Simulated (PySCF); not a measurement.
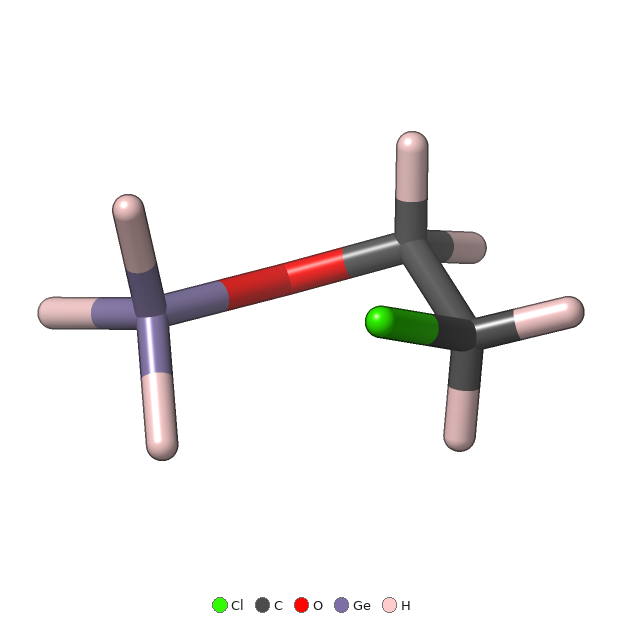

Stick drawing of a structure. Every bond is drawn as one stick, whatever its order.

The geometry was computed by an optimisation with GFN2-xTB. No frequency run is at hand to confirm it as a minimum.

Question: Count the atoms of each element.

Answer: C2H7ClGeO, 12 atoms: 2 carbon, 7 hydrogen, 1 chlorine, 1 germanium and 1 oxygen.

Question: What is its SMILES?

Answer: ClCC[O][GeH3]

Question: Name functional groups in it.

Answer: Among them: C–Cl bond.

Question: What is the point group of this geometry?

Answer: C1.

The parts below concern this one geometry. Atoms keep their numbers from picture to picture.

**Electronic properties**

No frequency run is at hand to confirm it as a minimum. Properties computed with PBE0/pcSseg-1, gas phase (PySCF 2.14.0).

What does the calculation give?

- dipole moment: 1.48 D
- HOMO energy (Kohn–Sham orbital): −7.81 eV
- LUMO energy (Kohn–Sham orbital): 0.67 eV
- HOMO–LUMO gap: 8.48 eV

**Charges**

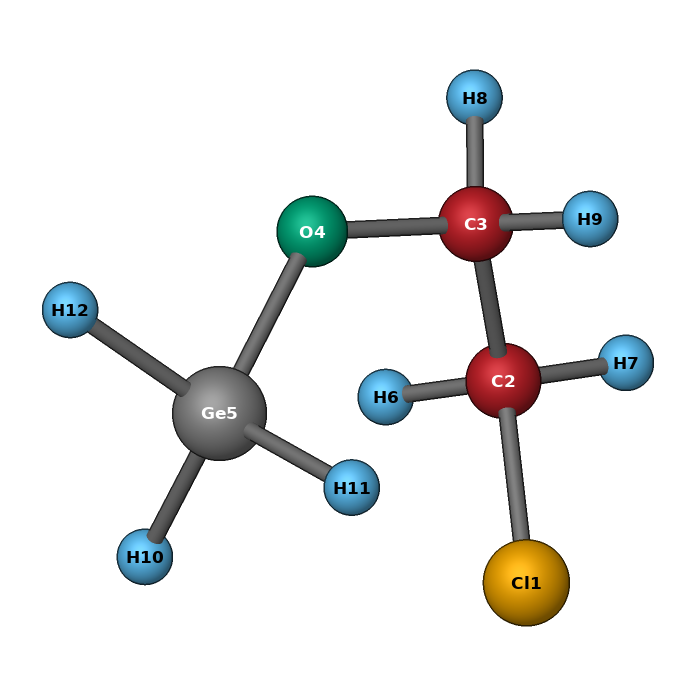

The questions are on Hirshfeld charges. No frequency run is at hand to confirm it as a minimum. Method: PBE0/pcSseg-1, gas phase (PySCF 2.14.0).

List the Hirshfeld charges.

```csv
atom,value (e)
Cl1,−0.02
C2,−0.04
C3,−0.01
O4,−0.25
Ge5,0.35
H6,0.05
H7,0.06
H8,0.05
H9,0.03
H10,−0.08
H11,−0.08
H12,−0.08
```

**NMR shielding**

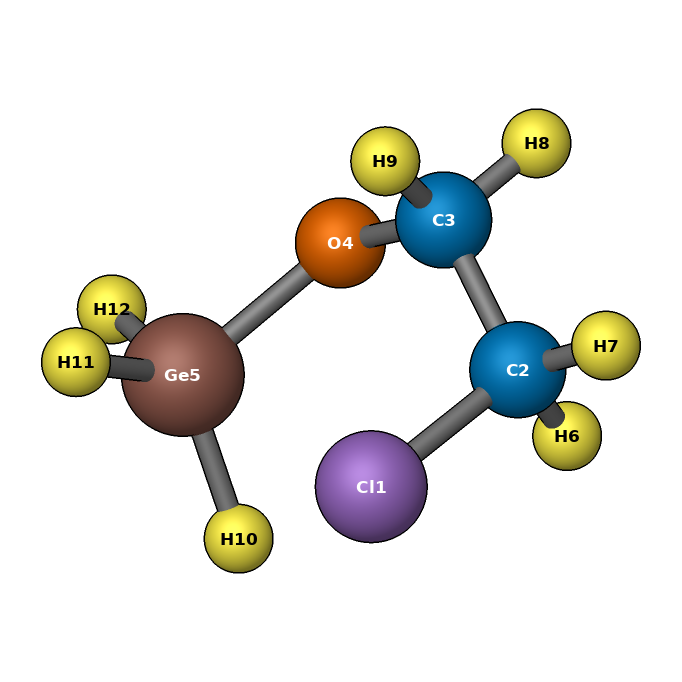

No frequency run is at hand to confirm it as a minimum. Method: GIAO PBE0/pcSseg-1 NMR shielding, non-relativistic, gas phase (PySCF 2.14.0). Principal shieldings σ11 ≤ σ22 ≤ σ33, span Ω = σ33 − σ11, skew κ = 3(σiso − σ22)/Ω.

Give the shielding tensors of the Cl atoms.

```csv
atom,σ11,σ22,σ33,σiso,Ω,κ
Cl1,710.6,875.3,1003.1,863.0,292.5,−0.13
```

Shieldings and span in ppm.

**Bond orders**

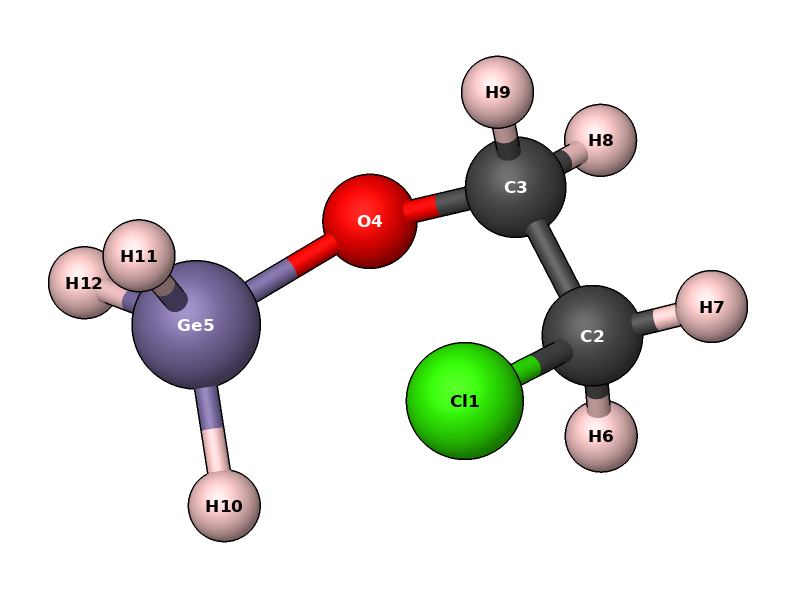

Every bond is drawn as one stick. No frequency run is at hand to confirm it as a minimum. Method: PBE0/pcSseg-1 (PySCF 2.14.0).

Question: Which bond has the lowest Mayer bond order?

Answer: O4–Ge5, 0.79, at 1.767 Å.

List the Mayer bond orders of Cl1–C2, C2–C3, C2–H6, C2–H7, C3–O4, C3–H8, C3–H9, O4–Ge5, Ge5–H10, Ge5–H11, Ge5–H12.

```json
{"bond": "Cl1–C2", "Mayer order": "0.95", "length (Å)": "1.771"}
{"bond": "C2–C3", "Mayer order": "1.01", "length (Å)": "1.520"}
{"bond": "C2–H6", "Mayer order": "0.93", "length (Å)": "1.089"}
{"bond": "C2–H7", "Mayer order": "0.94", "length (Å)": "1.089"}
{"bond": "C3–O4", "Mayer order": "0.94", "length (Å)": "1.393"}
{"bond": "C3–H8", "Mayer order": "0.94", "length (Å)": "1.098"}
{"bond": "C3–H9", "Mayer order": "0.94", "length (Å)": "1.098"}
{"bond": "O4–Ge5", "Mayer order": "0.79", "length (Å)": "1.767"}
{"bond": "Ge5–H10", "Mayer order": "0.93", "length (Å)": "1.502"}
{"bond": "Ge5–H11", "Mayer order": "0.93", "length (Å)": "1.500"}
{"bond": "Ge5–H12", "Mayer order": "0.95", "length (Å)": "1.493"}
```

The geometry is semi-empirical. Around Ge such bond lengths and angles can be off by a tenth of an ångström or more and by several degrees, and values that hang on the shape move with them.

The PBE0/pcSseg-1 NMR shielding run behind this (12 atoms in its input) took 18 s on one thread (processor not recorded).
